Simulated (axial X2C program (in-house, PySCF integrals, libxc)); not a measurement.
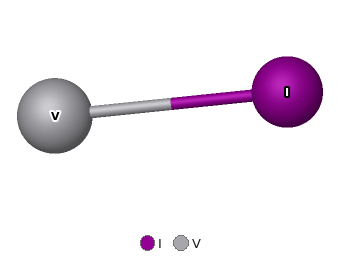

Figure 1. The molecule at the reference distance of 2.565 Å.

Relativistic diatomic calculation, with input and output: IV

- system: IV, single determinant with Ω = 1.
- method: PBE0, two-component X2C with atomic mean-field Coulomb and Gaunt terms, I dyall-cv3z, V dyall-cv3z (cores contracted) (axial X2C program (in-house, PySCF integrals, libxc))

**Summary**

- outcome: converged
- bond length rₑ: 2.562 Å
- ωₑ: 253.8 cm⁻¹
- energy at the minimum: −8061.24976 hartree
- depth below the fragments: 2.87 eV
- hardware: 1 thread of Intel Xeon (Granite Rapids), 176 GiB of memory available, shared host
- wall time: 11 s
- peak memory: 0.85 GiB

**Remarks**

To bear in mind: 5 of the 10 points asked for were kept.

**Input**
```
{"zs": [53, 23], "q": 0, "bas": ["dyall-cv3z", "dyall-cv3z"], "levels": ["PBE0", "HF", "TPSSh"], "cc": true, "r0": 2.67, "thr": -2.0, "nmax": 90, "npts": 10, "nst": 2, "ntry": 6}
```

The line is the task of a batch: nuclear charges, charge, bases, the levels to run, a first guess of the distance and further settings. This report covers PBE0 with spin-orbit coupling. The log is that of the reference distance 2.565 Å, started from orbitals converged before.

Launched within a batch (the task file carries these settings):
```bash
python <driver script> task.json out
```

**Log**
```
two-component X2C + atomic mean field  PBE0
basis functions 240  fitting functions 1269  grid points 5803
iter        total energy     max residual
   1      -8061.249762550     4.06e-05
   2      -8061.249762552     7.56e-06
converged
one-electron -11553.68464539  Coulomb 3473.90945354  exact exchange -56.22539067  xc functional -172.18477330  nuclear repulsion 251.48811700  atomic mean-field constant -4.55252374
```

**The points of the curve**

| R (Å) | E (hartree) | dipole (D; origin at the first atom, positive when the second is positive) | highest filled (eV) | lowest empty (eV) |
| --- | --- | --- | --- | --- |
| 2.411 | −8061.245375 | 4.49 | −5.42 | −2.34 |
| 2.488 | −8061.248816 | 4.81 | −5.53 | −2.46 |
| 2.565 | −8061.249763 | 5.14 | −5.62 | −2.57 |
| 2.655 | −8061.248549 | 5.54 | −5.72 | −2.71 |
| 2.745 | −8061.245564 | 5.95 | −5.80 | −2.84 |

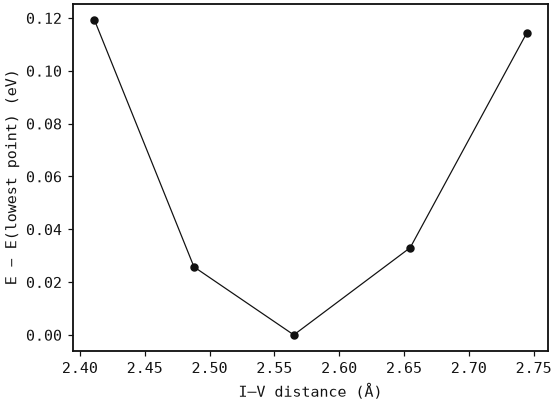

Figure 2. Energy at 5 bond lengths, for one set of occupations held fixed; the line joins the points. A polynomial of degree 3 through 5 points gives rₑ = 2.562 Å, ωₑ = 253.8 cm⁻¹ and Bₑ = 0.07066 cm⁻¹. The minimum lies 2.87 eV below I + V, each computed as one determinant at the same level.

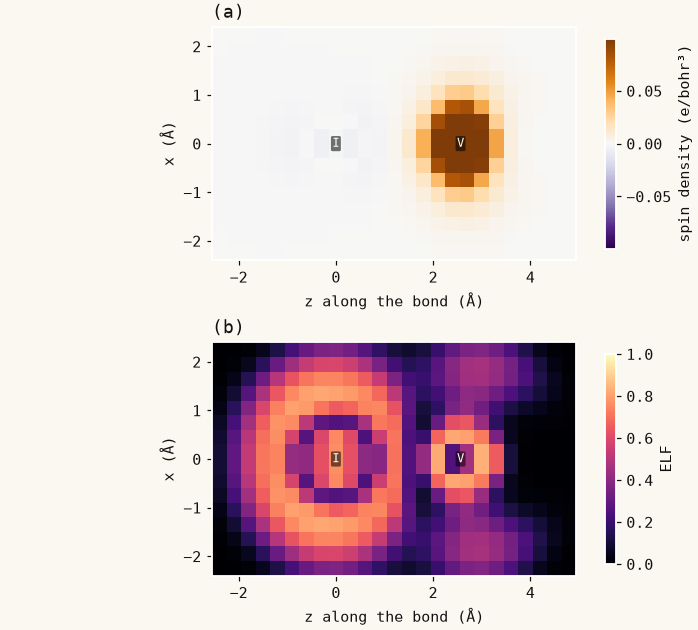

Figure 3. (a) spin density; (b) electron localisation function, in a plane that holds the axis, at 2.56 Å, on points 0.3 Å apart (one half computed, the other mirrored); the structure near the nuclei is finer than these points.

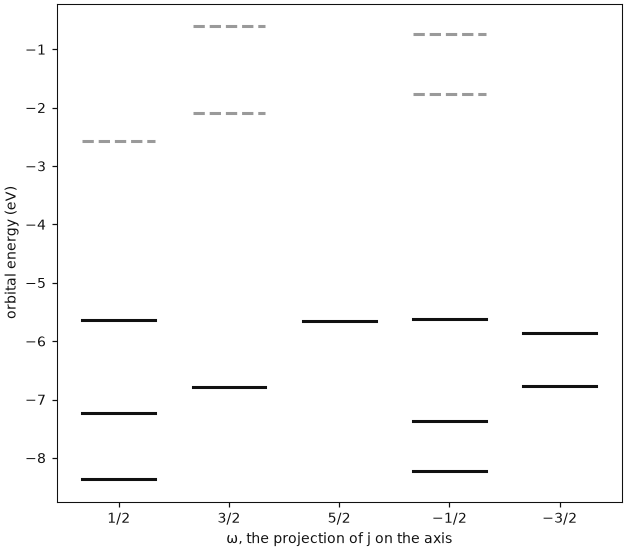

Figure 4. Orbital energies near the frontier at 2.56 Å, filled (solid) and empty (dashed). The highest filled spinor (−1/2; 76 % V d, 17 % I p) lies at −5.62 eV, the lowest empty one (1/2; 34 % V p, 29 % V s) at −2.57 eV.
